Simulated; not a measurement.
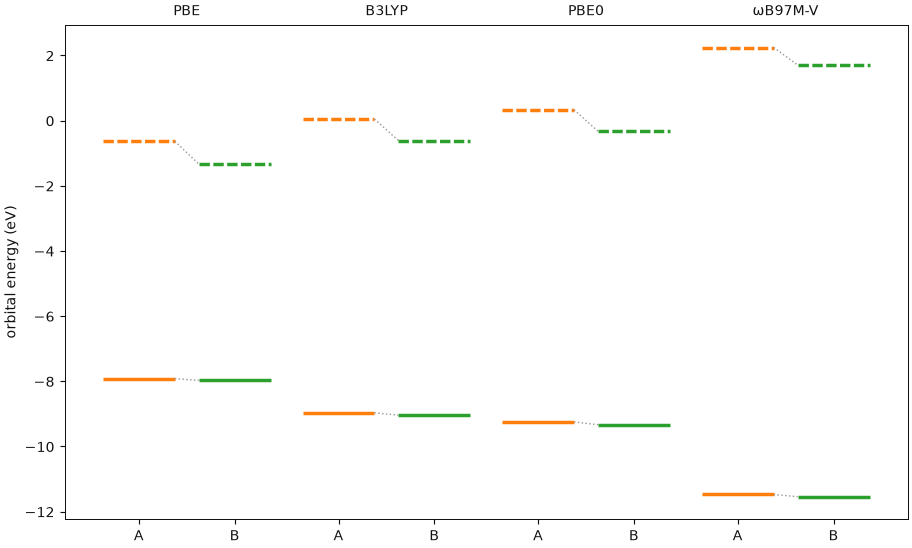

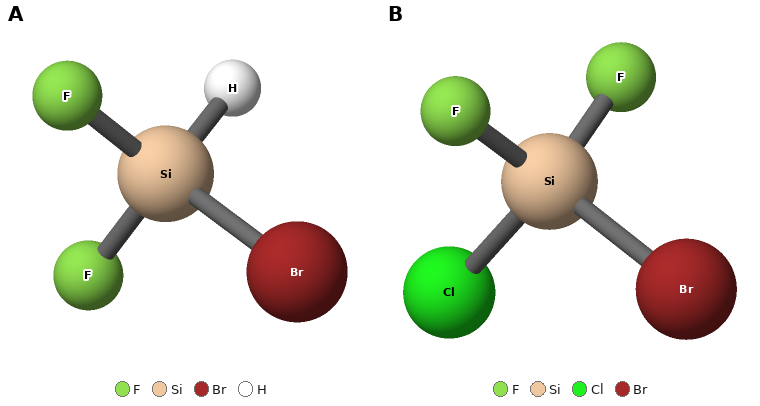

One change: A, SiHBrF₂ (SMILES F[SiH](F)Br), becomes B, SiBrClF₂ (SMILES F[Si](F)(Cl)Br). H on Si is replaced by Cl. HOMO (solid) and LUMO (dashed) computed in def2-TZVPP at PBE0-D4/def2-TZVP geometries, both minima by their frequencies, gas phase. Empty levels above zero depend strongly on the basis.

What does the change do to HOMO and LUMO?

Answer. PBE: the HOMO falls by 0.05 eV, the LUMO falls by 0.70 eV, and the separation goes from 7.29 to 6.64 eV. B3LYP: the HOMO falls by 0.07 eV, the LUMO falls by 0.66 eV, and the separation goes from 9.01 to 8.43 eV. PBE0: the HOMO falls by 0.08 eV, the LUMO falls by 0.66 eV, and the separation goes from 9.58 to 9.00 eV. ωB97M-V: the HOMO falls by 0.07 eV, the LUMO falls by 0.54 eV, and the separation goes from 13.72 to 13.25 eV.

Do the functionals agree on the effect?

Answer. They agree on the direction for both levels; the HOMO shift lies between −0.08 and −0.05 eV and the LUMO shift between −0.70 and −0.54 eV, while the separations themselves differ by up to 6.6 eV between functionals.
